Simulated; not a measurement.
**B2I3: a trial structure relaxed**

Where does B2I3 go from the start given, A-type sesquioxide type (P-3m1, No. 164)?

Program: an electronic-structure code. Level of theory: DFT PBE, scalar-relativistic, plane waves, PAW. These are calculated values, not measurements.

### 1 The structure to begin with

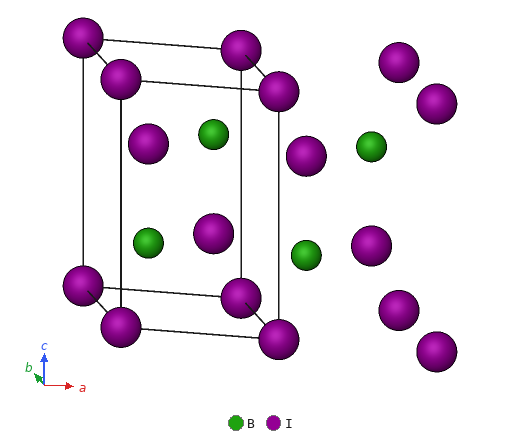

Start, viewed slightly off an axis; boron green, iodine purple. 2×1×1 cells are drawn. Atoms on the faces are drawn again on the opposite ones.

Structure file:

```
CELL_PARAMETERS angstrom
4.67120 0.00000 0.00000
-2.33560 4.04538 0.00000
0.00000 0.00000 7.26763
ATOMIC_POSITIONS crystal
B 0.33333 0.66667 0.24500
B 0.66667 0.33333 0.75500
I 0.00000 0.00000 0.00000
I 0.33333 0.66667 0.64500
I 0.66667 0.33333 0.35500
```

### 2 Quick check of gap, pressure and forces

input.yaml

```yaml
crystal:
  lattice:
    - [4.6711982024, 0.0, 0.0]
    - [-2.3355991012, 4.0453763094, 0.0]
    - [0.0, 0.0, 7.2676256296]
  atoms:
    - { symbol: B, position: [0.3333333333, 0.6666666667, 0.245] }
    - { symbol: B, position: [0.6666666667, 0.3333333333, 0.755] }
    - { symbol: I, position: [0.0, 0.0, 0.0] }
    - { symbol: I, position: [0.3333333333, 0.6666666667, 0.645] }
    - { symbol: I, position: [0.6666666667, 0.3333333333, 0.355] }
basis:
  ecutwfc: 420
kpoints:
  mp_grid: { grid: [6, 6, 4] }
hamiltonian:
  xc: pbe
scf:
  occupations: { method: gaussian, width: 0.1 }
  lower_state_search: "off"
output:
  forces: true
  stress: true
  eigenvalues: true
```

The run is started by

```sh
dft run input.yaml --threads 1 --pin off --max-ram 2560MiB --backend cpu --events-out ev --progress --plain --runs-dir out
```

The log of the run, cut to the lines that bear on the results:

```text
[...]
SCF converged after 6 iterations
Free energy (F): -22842.787027 eV
[...]
E sigma→0 (E₀):  -22842.779377 eV
Entropy (-TS):   -0.015300 eV (-3.060 meV/atom)
Fermi energy:    6.411984 eV
[...]
--- Forces (eV/Å), atoms counted from 1 ---
  atom   1  B      0.00000000     0.00000000     0.18475509
  atom   2  B      0.00000000    -0.00000000    -0.18475509
  atom   3  I      0.00000000     0.00000000     0.00000000
  atom   4  I      0.00000000     0.00000000     0.74278486
  atom   5  I     -0.00000000    -0.00000000    -0.74278486
[...]
--- Stress (GPa, compression-positive) ---
       -1.708150       0.000000      -0.000000
        0.000000      -1.708150       0.000000
       -0.000000       0.000000       2.552784
  P = ⅓ Tr σ = -0.2878 GPa (-2.878 kbar)
--- Band table (eV; the first three rows and the last of 24) ---
[...]
```

Run time: 6.1 s. Hardware: 1 thread of Arm Neoverse V1, shared host; peak memory 0.39 GiB.

Read-out: pressure -0.3 GPa, largest force 0.74 eV/Å, gap on this mesh none (metal). With stress or forces this large, a rough relaxation on a coarse mesh goes ahead of the careful one.

### 3 A loose first relaxation

Edit input.yaml of step 2 so:

```diff
@@ -24 +24,6 @@
   eigenvalues: true
+relax:
+  adjacent_minimum: "off"
+  f_tol: 0.04
+  max_steps: 70
+  cell: { stress_tol: 0.4 }
```

The run is started by

```sh
dft run input.yaml --threads 1 --pin off --max-ram 2560MiB --backend cpu --events-out ev --progress --plain --runs-dir out
```

The log of the run:

```text
Warning: RAYON_NUM_THREADS=1 ignored (pool sized by the plan → 1); use --threads N
Engine: dft, aarch64-unknown-linux-gnu
Pseudopotentials: kind: paw
Pseudopotential: B, paw, valence charge 3, recommended cutoff 420 eV (normal), B.paw
Pseudopotential: I, paw, valence charge 17, recommended cutoff 420 eV (normal), I.paw
Functional definition: PBE
  parameter kappa = 0.804
  parameter beta = 0.06672455060314922
  exchange = pbe_x(kappa = kappa, mu = beta*pi^2/3)
  correlation = pbe_c(beta = beta)
Crystal: 5 atoms, lattice volume = 137.335 Å³
Basis set: ecut = 420 eV, 2671 PW (Γ), exchange–correlation on 64×64×100 points (8 copies of the dense FFT grid, shifted against one another)
Bands: 35, of which v1, the nominal top of the filled ones, is band 29 counted from 1 (28 counted from 0)
Symmetry: 12 space group operations
Space group: P-3m1 (ITA 164), of the structure as read, at distance tolerance 5.2e-5 Å
k-points: 24 of 144
Non-local potential: B, projectors of the file, l = 0: 2, l = 1: 2, l = 2: 1
Non-local potential: I, projectors of the file, l = 0: 2, l = 1: 2, l = 2: 2, l = 3: 2
PAW form: soft (Blöchl's): semilocal exchange-correlation on the pseudo side does not see the compensation charge
PAW one-centre angular grid: B, 110 points (default); XC on 64 Gauss nodes
PAW one-centre angular grid: I, 590 points (default); XC on 64 Gauss nodes
Initial density: superposition of atomic densities (neutral atoms: chi_scale 0, normalization atom), corrected by the library's trained network
Initial wavefunctions: pseudopotential atomic-orbital guess
Functional: x = pbe(κ = 0.804, μ = 0.2195149727645171), c = pbe(β = 0.06672455060314922)
SCF iter   1: F=—  HF=-22842.789776 eV  |F-HF|=—  |Δ(HF+E_count)|=         —  Δρ=2.52e-3  dr2=1.73e-2  ethr=1.77e-3  ⟨swp⟩=7.7  Hψ=3724  notcnv=0
preconditioner: auto → LDOS  [metal: Δε(μ)=0.042 eV  Ē_g=7.457 eV  σ=0.100 eV  W_gap=0.23  n_scr=34 (ndim 8)  ℏωp=16.5 eV  f_vac=0.030  D(μ)=2.97/eV (n_scr^D=22)  β→1.0]
SCF iter   2: F=—  HF=-22842.787330 eV  |F-HF|=—  |Δ(HF+E_count)|=   2.45e-3  Δρ=1.01e-3  dr2=1.42e-3  ethr=3.03e-5  ⟨swp⟩=2.1  Hψ=1428  notcnv=0
SCF iter   3: F=—  HF=-22842.787076 eV  |F-HF|=—  |Δ(HF+E_count)|=   2.54e-4  Δρ=2.89e-4  dr2=2.27e-4  ethr=2.49e-6  ⟨swp⟩=2.0  Hψ=1487  notcnv=0
SCF iter   4: F=—  HF=-22842.787044 eV  |F-HF|=—  |Δ(HF+E_count)|=   3.28e-5  Δρ=1.38e-4  dr2=2.95e-5  ethr=3.98e-7  ⟨swp⟩=2.0  Hψ=1487  notcnv=0
SCF iter   5: F=—  HF=-22842.787027 eV  |F-HF|=—  |Δ(HF+E_count)|=   1.66e-5  Δρ=2.71e-5  dr2=1.85e-6  ethr=5.17e-8  ⟨swp⟩=2.0  Hψ=1391  notcnv=0
SCF iter   6: F=-22842.787027 eV  HF=-22842.787027 eV  |F-HF|=1.28e-8  |Δ(HF+E_count)|=   2.09e-7  Δρ=6.42e-6  dr2=5.99e-8  ethr=1.75e-10  ⟨swp⟩=8.9  Hψ=3800  notcnv=0
SCF 1 converged in 6 iterations: F = -22842.787027 eV  dr2 = 5.99e-8
relax step   1: F+E_penalty+E_count = -22842.78702679 eV  Δ(F+E_penalty+E_count) = +0.000e0 eV  max|allowed force component| = 7.428e-1 eV/Å  Δτ_max = 0.0000 Å  P = -0.288 GPa  Ω = 137.335 Å³  (6 SCF iters, dr2 threshold 1.00e-7 eV, accepted)
Crystal: 5 atoms, lattice volume = 137.482 Å³
Basis set: ecut = 420 eV, 2719 PW (Γ), exchange–correlation on 64×64×100 points (8 copies of the dense FFT grid, shifted against one another)
Initial density: handed on by an earlier stage of this run
Initial wavefunctions: those handed on with the density
iter 1 solved again at ethr=1.79e-4 eV; its pass at ethr=3.10e-3 eV (dr2=1.02e-1 eV) is discarded
SCF iter   1: F=—  HF=-22843.099169 eV  |F-HF|=—  |Δ(HF+E_count)|=         —  Δρ=6.42e-3  dr2=1.05e-1  ethr=1.79e-4  ⟨swp⟩=1.8  Hψ=4553  notcnv=0
preconditioner: auto → LDOS  [metal: Δε(μ)=0.073 eV  Ē_g=7.550 eV  σ=0.100 eV  W_gap=0.39  n_scr=34 (ndim 8)  ℏωp=16.5 eV  f_vac=0.038  D(μ)=1.24/eV (n_scr^D=2)  β→1.0]
SCF iter   2: F=—  HF=-22843.095793 eV  |F-HF|=—  |Δ(HF+E_count)|=   3.38e-3  Δρ=4.45e-3  dr2=9.67e-2  ethr=1.79e-4  ⟨swp⟩=2.9  Hψ=1313  notcnv=0
SCF iter   3: F=—  HF=-22843.077375 eV  |F-HF|=—  |Δ(HF+E_count)|=   1.84e-2  Δρ=1.16e-3  dr2=4.68e-3  ethr=1.70e-4  ⟨swp⟩=2.0  Hψ=1276  notcnv=0  defer=26
SCF iter   4: F=—  HF=-22843.076431 eV  |F-HF|=—  |Δ(HF+E_count)|=   9.44e-4  Δρ=1.78e-4  dr2=4.65e-5  ethr=8.22e-6  ⟨swp⟩=2.9  Hψ=1526  notcnv=0  defer=26
SCF iter   5: F=—  HF=-22843.076439 eV  |F-HF|=—  |Δ(HF+E_count)|=   8.11e-6  Δρ=6.66e-5  dr2=5.37e-6  ethr=8.17e-8  ⟨swp⟩=2.0  Hψ=1487  notcnv=0  defer=26
SCF iter   6: F=-22843.076440 eV  HF=-22843.076440 eV  |F-HF|=8.49e-8  |Δ(HF+E_count)|=   6.61e-7  Δρ=1.18e-5  dr2=1.39e-7  ethr=8.77e-10  ⟨swp⟩=8.3  Hψ=4325  notcnv=0
SCF 2 converged in 6 iterations: F = -22843.076440 eV  dr2 = 1.39e-7
relax step   2: F+E_penalty+E_count = -22843.07644003 eV  Δ(F+E_penalty+E_count) = -2.894e-1 eV  max|allowed force component| = 1.275e-1 eV/Å  Δτ_max = 0.1963 Å  P = -0.766 GPa  Ω = 137.482 Å³  energy of the carried Pulay correction = -2.759e-5 eV  (6 SCF iters, dr2 threshold 5.00e-7 eV, accepted)
Crystal: 5 atoms, lattice volume = 130.011 Å³
Basis set: ecut = 420 eV, 2551 PW (Γ), exchange–correlation on 64×64×100 points (8 copies of the dense FFT grid, shifted against one another)
iter 1 solved again at ethr=5.94e-4 eV; its pass at ethr=3.10e-3 eV (dr2=3.39e-1 eV) is discarded
SCF iter   1: F=—  HF=-22843.292667 eV  |F-HF|=—  |Δ(HF+E_count)|=         —  Δρ=1.15e-2  dr2=3.38e-1  ethr=5.94e-4  ⟨swp⟩=1.0  Hψ=4756  notcnv=0
preconditioner: auto → LDOS  [metal: Δε(μ)=0.110 eV  Ē_g=7.938 eV  σ=0.100 eV  W_gap=0.45  n_scr=34 (ndim 8)  ℏωp=16.9 eV  f_vac=0.032  D(μ)=1.48/eV (n_scr^D=2)  β→1.0]
SCF iter   2: F=—  HF=-22843.281324 eV  |F-HF|=—  |Δ(HF+E_count)|=   1.13e-2  Δρ=9.52e-3  dr2=3.18e-1  ethr=5.93e-4  ⟨swp⟩=4.1  Hψ=1996  notcnv=0
SCF iter   3: F=—  HF=-22843.213476 eV  |F-HF|=—  |Δ(HF+E_count)|=   6.78e-2  Δρ=1.85e-3  dr2=9.99e-3  ethr=5.58e-4  ⟨swp⟩=3.8  Hψ=1825  notcnv=0  defer=38
SCF iter   4: F=—  HF=-22843.211193 eV  |F-HF|=—  |Δ(HF+E_count)|=   2.28e-3  Δρ=2.84e-4  dr2=9.28e-5  ethr=1.75e-5  ⟨swp⟩=2.0  Hψ=1387  notcnv=0  defer=38
SCF iter   5: F=—  HF=-22843.211224 eV  |F-HF|=—  |Δ(HF+E_count)|=   3.09e-5  Δρ=9.79e-5  dr2=7.57e-6  ethr=1.63e-7  ⟨swp⟩=2.0  Hψ=1482  notcnv=0  defer=38
SCF iter   6: F=-22843.211228 eV  HF=-22843.211228 eV  |F-HF|=2.48e-7  |Δ(HF+E_count)|=   3.36e-6  Δρ=1.54e-5  dr2=1.46e-7  ethr=8.77e-10  ⟨swp⟩=10.5  Hψ=4584  notcnv=0
SCF 3 converged in 6 iterations: F = -22843.211228 eV  dr2 = 1.46e-7
relax step   3: F+E_penalty+E_count = -22843.21122792 eV  Δ(F+E_penalty+E_count) = -1.348e-1 eV  max|allowed force component| = 4.993e-1 eV/Å  Δτ_max = 0.1957 Å  P = +1.462 GPa  Ω = 130.011 Å³  energy of the carried Pulay correction = +1.406e-3 eV  (6 SCF iters, dr2 threshold 5.00e-7 eV, accepted)
[... from here on, the SCF cycles and remarks between the steps are left out ...]
relax step   4: F+E_penalty+E_count = -22843.38459882 eV  Δ(F+E_penalty+E_count) = -1.734e-1 eV  max|allowed force component| = 5.285e-1 eV/Å  Δτ_max = 0.1553 Å  P = +1.003 GPa  Ω = 130.371 Å³  energy of the carried Pulay correction = +1.335e-3 eV  (6 SCF iters, dr2 threshold 5.00e-7 eV, accepted)
relax step   5: F+E_penalty+E_count = -22843.67042730 eV  Δ(F+E_penalty+E_count) = -2.858e-1 eV  max|allowed force component| = 7.863e-1 eV/Å  Δτ_max = 0.1909 Å  P = +0.581 GPa  Ω = 130.698 Å³  energy of the carried Pulay correction = +1.271e-3 eV  (7 SCF iters, dr2 threshold 5.00e-7 eV, accepted)
relax step   6: F+E_penalty+E_count = -22843.97933424 eV  Δ(F+E_penalty+E_count) = -3.089e-1 eV  max|allowed force component| = 6.851e-1 eV/Å  Δτ_max = 0.1908 Å  P = +0.443 GPa  Ω = 131.060 Å³  energy of the carried Pulay correction = +1.200e-3 eV  (6 SCF iters, dr2 threshold 5.00e-7 eV, accepted)
relax step   7: F+E_penalty+E_count = -22844.13839106 eV  Δ(F+E_penalty+E_count) = -1.591e-1 eV  max|allowed force component| = 2.776e-1 eV/Å  Δτ_max = 0.1974 Å  P = +0.854 GPa  Ω = 131.842 Å³  energy of the carried Pulay correction = +1.047e-3 eV  (6 SCF iters, dr2 threshold 5.00e-7 eV, accepted)
relax step   8: F+E_penalty+E_count = -22844.11587544 eV  Δ(F+E_penalty+E_count) = +2.252e-2 eV  max|allowed force component| = 6.825e-1 eV/Å  Δτ_max = 0.0626 Å  P = -0.382 GPa  Ω = 135.320 Å³  energy of the carried Pulay correction = +3.792e-4 eV  (6 SCF iters, dr2 threshold 5.00e-7 eV, rejected (line search))
relax step   9: F+E_penalty+E_count = -22844.16284852 eV  Δ(F+E_penalty+E_count) = -2.446e-2 eV  max|allowed force component| = 5.418e-2 eV/Å  Δτ_max = 0.0078 Å  P = +0.165 GPa  Ω = 133.814 Å³  energy of the carried Pulay correction = +6.663e-4 eV  (7 SCF iters, accepted)
relax step  10: F+E_penalty+E_count = -22844.16760198 eV  Δ(F+E_penalty+E_count) = -4.753e-3 eV  max|allowed force component| = 2.066e-3 eV/Å  Δτ_max = 0.0242 Å  P = -0.025 GPa  Ω = 134.963 Å³  energy of the carried Pulay correction = +4.470e-4 eV  (5 SCF iters, dr2 threshold 5.00e-7 eV, accepted)
Basis set: ecut = 420 eV, 2649 PW (Γ), exchange–correlation on 60×60×108 points (8 copies of the dense FFT grid, shifted against one another)
Initial wavefunctions: pseudopotential atomic-orbital guess (no wavefunctions were taken with the density)
iter 1 solved again at ethr=1.24e-6 eV; its pass at ethr=3.10e-3 eV (dr2=7.05e-4 eV) is discarded
SCF iter   1: F=—  HF=-22844.155295 eV  |F-HF|=—  |Δ(HF+E_count)|=         —  Δρ=1.04e-3  dr2=3.72e-5  ethr=1.24e-6  ⟨swp⟩=3.0  Hψ=5799  notcnv=0
preconditioner: auto → LDOS  [insulator: Δε(μ)=0.212 eV  Ē_g=8.341 eV  σ=0.100 eV  W_gap=0.79  n_scr=36 (ndim 8)  ℏωp=16.6 eV  f_vac=0.037  D(μ)=1.05/eV (n_scr^D=2)  ε∞_Penn≈5.0  β→1.0]
SCF iter   2: F=—  HF=-22844.169472 eV  |F-HF|=—  |Δ(HF+E_count)|=   1.42e-2  Δρ=4.40e-5  dr2=5.71e-6  ethr=6.53e-8  ⟨swp⟩=2.0  Hψ=1172  notcnv=0
SCF iter   3: F=—  HF=-22844.169475 eV  |F-HF|=—  |Δ(HF+E_count)|=   3.55e-6  Δρ=3.08e-5  dr2=3.18e-6  ethr=1.00e-8  ⟨swp⟩=2.0  Hψ=1528  notcnv=0
SCF iter   4: F=—  HF=-22844.169472 eV  |F-HF|=—  |Δ(HF+E_count)|=   3.24e-6  Δρ=6.96e-6  dr2=1.59e-7  ethr=5.59e-9  ⟨swp⟩=2.0  Hψ=1416  notcnv=0
SCF iter   5: F=—  HF=-22844.169472 eV  |F-HF|=—  |Δ(HF+E_count)|=   2.54e-8  Δρ=2.02e-6  dr2=4.54e-9  ethr=2.79e-10  ⟨swp⟩=3.0  Hψ=1567  notcnv=0
SCF iter   6: F=-22844.169472 eV  HF=-22844.169472 eV  |F-HF|=3.42e-10  |Δ(HF+E_count)|=   1.99e-9  Δρ=4.69e-7  dr2=4.00e-10  ethr=5.61e-12  ⟨swp⟩=5.6  Hψ=3301  notcnv=0
SCF 11 converged in 6 iterations: F = -22844.169472 eV  dr2 = 4.00e-10
relax step  11: F+E_penalty+E_count = -22844.16947209 eV  Δ(F+E_penalty+E_count) = -1.870e-3 eV  max|allowed force component| = 9.028e-4 eV/Å  Δτ_max = 0.0000 Å  P = +0.002 GPa  Ω = 134.963 Å³  stress off target by 9.95e-2 GPa  SCF on the basis re-selected at this cell (its energy is not comparable with the rows above)  (6 SCF iters)
basis re-selected at this cell: Δ(F+E_penalty+E_count) = -1.870e-3 eV, ΔP = +0.027 GPa vs the last step (what re-selecting the basis moved, of the pressure what is left beyond the Pulay correction that the steps carried, after the strain that the cell walked since its last selection, with what the two solves' SCF thresholds leave and, on support functions, any second-order correction that the steps lacked; it is no measure of the basis error at this ecutwfc). The dense FFT grid was sized anew with the basis: this SCF ran on 30×30×54 points, the steps before it on 32×32×50, so part of this shift can come from that change (see relax.cell in the input reference). This SCF's stress stands 9.95e-2 GPa from its target on what of the cell is left free (relax.cell.stress_tol is 4.00e-1 GPa) and its largest allowed force component is 9.03e-4 eV/Å (relax.f_tol is 4.00e-2 eV/Å): within both
SCF converged after 6 iterations
Free energy (F): -22844.169472 eV
Harris-Foulkes:  -22844.169472 eV  (|F-HF|=3.42e-10)
Internal energy: -22844.164227 eV  (E = F + TS)
E sigma→0 (E₀):  -22844.166850 eV
Entropy (-TS):   -0.005245 eV (-1.049 meV/atom)
Fermi energy:    7.343587 eV
--- Per-component energies (eV) ---
  E_band       = -1128.280903
  E_kinetic    = 641.239838
  E_local      = -5868.986106  (includes V_loc(G=0)·N_el)
  E_nonlocal   = -245.525584
  E_hartree    = 3022.245377
  E_xc         = -442.192351
  E_vxc        = -453.750243  (∫ρ·V_xc dr)
  E_paw        = -14600.452064  (= ΣΔE_a)
  E_vpaw       = -1245.750153  (= ΣTr[D̂ρ^β])
  E_aug_tail   = -0.000074  (compensation charges beyond the density's cutoff)
  E_ewald      = -5350.493263
  E_smearing   = -0.005245  (= −TS)
  E_closure    = 0.000000  (closes the sum)
  Σ components = -22844.169472   (vs F -22844.169472, Δ=0.00e0)
--- Forces (eV/Å), atoms counted from 1 ---
  atom   1  B      0.00000000     0.00000000    -0.00090277
  atom   2  B     -0.00000000    -0.00000000     0.00090277
  atom   3  I     -0.00000000     0.00000000     0.00000000
  atom   4  I      0.00000000     0.00000000     0.00041711
  atom   5  I     -0.00000000    -0.00000000    -0.00041711
  max |Σ_I F_I| component: 2.96e-16 eV/Å
--- Stress (GPa, compression-positive) ---
       -0.046623       0.000000       0.000000
        0.000000      -0.046623      -0.000000
        0.000000      -0.000000       0.099492
  P = ⅓ Tr σ = 0.0021 GPa (0.021 kbar)
--- Band table (eV; the first three rows and the last of 24) ---
  k-point 0: bands = ["-39.7898", "-39.7898", "-39.7897", "-39.7897", "-39.7752", "-39.7752", "-39.7736", "-39.7736", "-39.7671", "-39.7668", "-36.6275", "-36.6115", "-36.6115", "-36.5605", "-36.5605", "-8.4017", "-7.1505", "-4.3528", "0.3430", "1.3959", "2.3363", "2.3363", "3.7685", "3.7685", "4.2887", "5.1756", "6.3693", "6.6257", "6.6257", "7.7955", "7.7955", "8.6318", "8.6318", "10.3572", "10.7433"]
  k-point 1: bands = ["-39.7898", "-39.7898", "-39.7897", "-39.7897", "-39.7752", "-39.7752", "-39.7736", "-39.7736", "-39.7671", "-39.7668", "-36.6275", "-36.6115", "-36.6115", "-36.5606", "-36.5606", "-8.3879", "-7.1882", "-4.2887", "0.1612", "1.4965", "2.3352", "2.3352", "3.7786", "3.7786", "4.4171", "5.0496", "6.5294", "6.6032", "6.6032", "7.6491", "7.6491", "8.8561", "8.8561", "9.9526", "11.0511"]
  k-point 2: bands = ["-39.7898", "-39.7898", "-39.7897", "-39.7897", "-39.7752", "-39.7752", "-39.7736", "-39.7736", "-39.7671", "-39.7667", "-36.6275", "-36.6115", "-36.6115", "-36.5606", "-36.5606", "-8.3735", "-7.2257", "-4.2238", "0.0036", "1.5721", "2.3341", "2.3341", "3.7889", "3.7889", "4.5895", "4.8932", "6.5795", "6.5795", "6.6864", "7.5454", "7.5454", "9.0430", "9.0430", "9.6771", "11.2440"]
  k-point 23: bands = ["-39.7896", "-39.7895", "-39.7895", "-39.7893", "-39.7755", "-39.7745", "-39.7745", "-39.7734", "-39.7666", "-39.7666", "-36.6273", "-36.6115", "-36.6115", "-36.5603", "-36.5603", "-7.3748", "-7.3748", "-4.0853", "-0.8766", "-0.8766", "0.5954", "2.5972", "2.7790", "2.7790", "5.3478", "5.3478", "5.6720", "7.2648", "7.2648", "9.2962", "9.2962", "10.5131", "10.5131", "10.9460", "11.3276"]
--- Relaxed structure (10 steps of the walk, 9 accepted, 1 SCFs on fresh bases) ---
  F+E_penalty+E_count = -22844.16947209 eV   max|allowed force component| = 9.028e-4 eV/Å   (the final SCF, on the basis selected at the relaxed cell)
  cell:  # Å, volume = 134.9630 Å³
    - [4.400740261933733, -9.299813775813338e-34, 2.954437967687887e-17]
    - [-2.2003701309668666, 3.8111528622915976, -1.477218983843944e-17]
    - [4.596625568997475e-17, -7.189284178960662e-33, 8.046972346555012]
  atoms:
    - { symbol: B, position: [0.33333333333333337, 0.6666666666666666, 0.3874204421539439] }
    - { symbol: B, position: [0.6666666666666666, 0.3333333333333333, 0.6125795578460563] }
    - { symbol: I, position: [-1.2767535356125327e-33, -6.462810130750178e-34, 1.6231050191411045e-18] }
    - { symbol: I, position: [0.3333333333333333, 0.6666666666666666, 0.678280804555483] }
    - { symbol: I, position: [0.6666666666666666, 0.3333333333333333, 0.32171919544451705] }
```

Run time: 85 s. Hardware: 1 thread of Arm Neoverse V1, shared host; peak memory 0.41 GiB.

Relaxation path:

```
step  E - E(step 1) (eV/cell)  largest force component (eV/Å)  pressure (GPa)  volume (Å³)
   1                   0.0000                          0.7428           -0.29       137.33
   2                  -0.2894                          0.1275           -0.77       137.48
   3                  -0.4242                          0.4993            1.46       130.01
   4                  -0.5976                          0.5285            1.00       130.37
   5                  -0.8834                          0.7863            0.58       130.70
   6                  -1.1923                          0.6851            0.44       131.06
   7                  -1.3514                          0.2776            0.85       131.84
   8                  -1.3288                          0.6825           -0.38       135.32
   9                  -1.3758                          0.0542            0.17       133.81
  10                  -1.3806                          0.0021           -0.03       134.96
  11                  -1.3824                          0.0009            0.00       134.96
```

Step 1 is the start. Step 11 repeats the geometry before it on a plane-wave basis chosen anew for that cell, so its energy need not be comparable with the rows above. Step 8 was tried and not accepted.

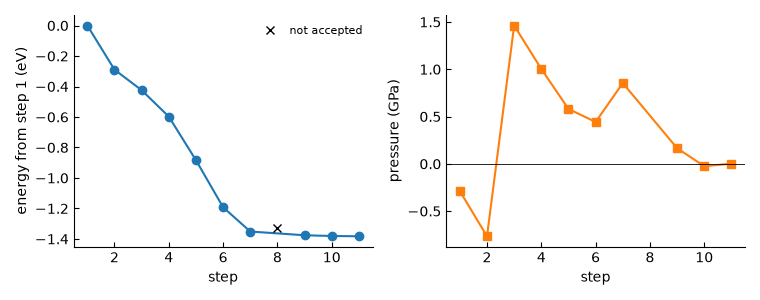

Energy and pressure along the relaxation.

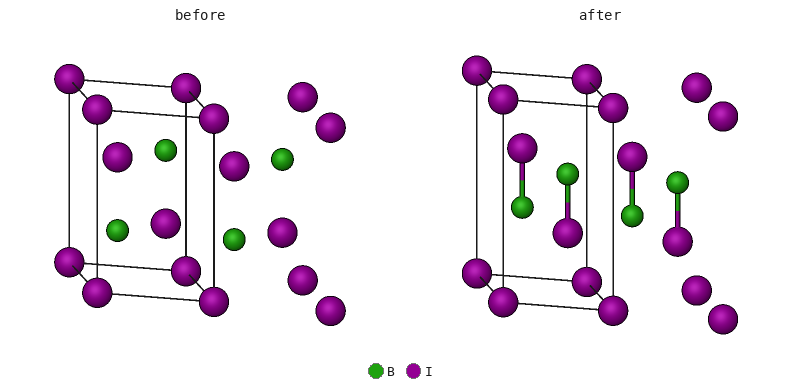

The structure before (left) and after (right) the relaxation, drawn at the same scale.

|  | before | after | change |
| --- | --- | --- | --- |
| a (Å) | 4.671 | 4.401 | -5.8 % |
| b (Å) | 4.671 | 4.401 | -5.8 % |
| c (Å) | 7.268 | 8.047 | +10.7 % |
| volume (Å³/atom) | 27.47 | 26.99 | -1.7 % |
| shortest distance (Å) | 2.813 | 2.341 | -16.8 % |
| space group (0.01 Å) | P-3m1 | P-3m1 | same |

Forces and stress were held to the start's 12 operations: a distortion of lower symmetry was not tested.

[end of part 1 of 2]
